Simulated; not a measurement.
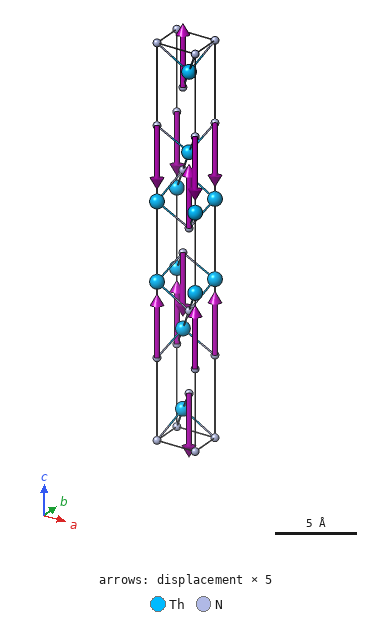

A relaxation of solid Th$_{2}$N$_{3}$ (built on the Bi2Te3 type) (coarse preliminary run). The starting structure is drawn; purple arrows show the displacements (the part carried along by the change of the cell is left out), 5 times their true length.

Style: ball-and-stick. Shown: the conventional cell (3 times the calculation's cell), slightly off an axis. Lengths and directions refer to the drawn axes.

All numbers below come from DFT PBEsol, scalar-relativistic, plane waves, PAW.

Input file:
```yaml
crystal:
  lattice:
    - [1.8293634127, 1.0561834588, 8.4920747256]
    - [-1.8293634127, 1.0561834588, 8.4920747256]
    - [0.0, -2.1123669175, 8.4920747256]
  atoms:
    - { symbol: Th, position: [0.399, 0.399, 0.399] }
    - { symbol: Th, position: [0.601, 0.601, 0.601] }
    - { symbol: "N", position: [0.0, 0.0, 0.0] }
    - { symbol: "N", position: [0.208, 0.208, 0.208] }
    - { symbol: "N", position: [0.792, 0.792, 0.792] }
basis:
  ecutwfc: 420
  ecutrho_ratio: 4
kpoints:
  mp_grid: { grid: [6, 6, 6] }
hamiltonian:
  xc: pbesol
scf:
  occupations: { method: gaussian, width: 0.05 }
output:
  forces: true
  stress: true
  eigenvalues: true
relax:
  f_tol: 0.04
  max_steps: 40
  cell: { stress_tol: 0.4, fix: [volume] }
```

Q: Atoms of which element are displaced furthest, and by how much?

A: Nitrogen: up to 0.83 Å, against 0.05 Å for thorium.

Q: Describe the change and its energy.

A: The largest moves relative to the cell, 0.83 Å, are those of N4 and N5. N4 goes along +c. Largest moves by element: N 0.83 Å, Th 0.05 Å. The drawn cell changes at constant volume: a = b 3.659 → 3.733 Å (+2.0 %), c 25.476 → 24.468 Å (−4.0 %). Near-neighbour distances that change, for instance: Th1–N5 2.602 → 2.261 Å, Th1–N3 2.695 → 2.660 Å. Among the angles between lasting bonds that change: N4–Th2–N4 89.3° → 111.3°, Th2–N4–Th2 89.3° → 111.3°, N3–Th2–N4 177.4° → 161.7°. The space group stays R-3m (No. 166). Over 6 accepted moves (7 points after the start) the energy falls by 4.515 eV per cell of the calculation. The largest force component goes from 4.9 to 0.013 eV/Å. Pressure: −17.82 GPa at the start and 0.03 GPa at the end. At 1 point the geometry stayed and the basis and grid were re-selected for the new cell (energy shift of 2.8 meV per cell of the calculation at most each time). The run took about 60 core-seconds on a shared host.
